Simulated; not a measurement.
# Cd/MoS₂/HfB₂, plane by plane

A film of MoS₂ between Cd and HfB₂, with empty space beyond the electrodes. The atoms were relaxed with PBE with D3(BJ) dispersion.

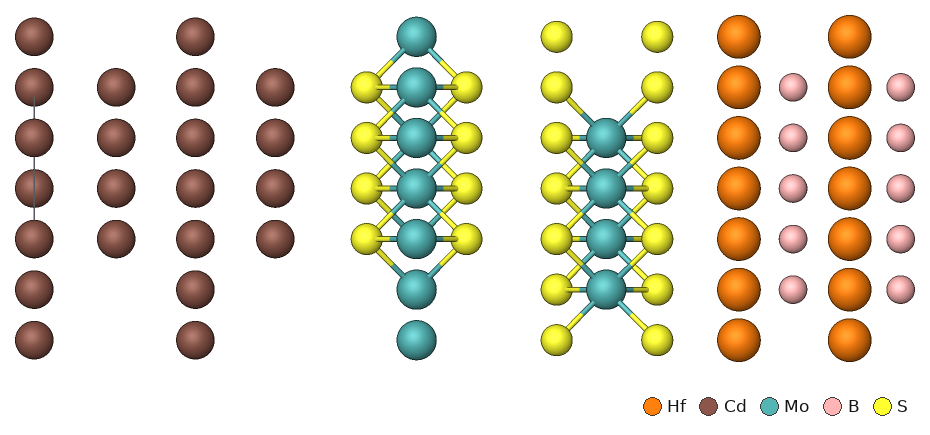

Left to right the picture shows four planes of Cd, six planes that each hold Mo or S, and four planes of HfB₂. From its first to its last plane the MoS₂ film measures 9.11 Å. Next to it the electrodes' nearest planes stand 2.87 Å away on the left and 2.56 Å on the right. To share one net in the plane, the materials are stretched (+) or compressed (−) along the interface: Cd by +4.6 % and HfB₂ by +0.6 %.

| plane | atoms | distance to the next (Å) |
| --- | --- | --- |
| 1 | 1 Cd | 2.57 |
| 2 | 1 Cd | 2.48 |
| 3 | 1 Cd | 2.50 |
| 4 | 1 Cd | 2.87 |
| 5 | 1 S | 1.56 |
| 6 | 1 Mo | 1.56 |
| 7 | 1 S | 2.83 |
| 8 | 1 S | 1.55 |
| 9 | 1 Mo | 1.60 |
| 10 | 1 S | 2.56 |
| 11 | 1 Hf | 1.70 |
| 12 | 2 B | 1.77 |
| 13 | 1 Hf | 1.60 |
| 14 | 2 B |  |

Measured cost: 75 s on 4 threads of Arm Neoverse V2, shared host (relaxation of atoms, PBE+D3(BJ), HfCd2B2MoS2, 16 atoms, k-mesh 8×8×1, cutoff 420 eV).
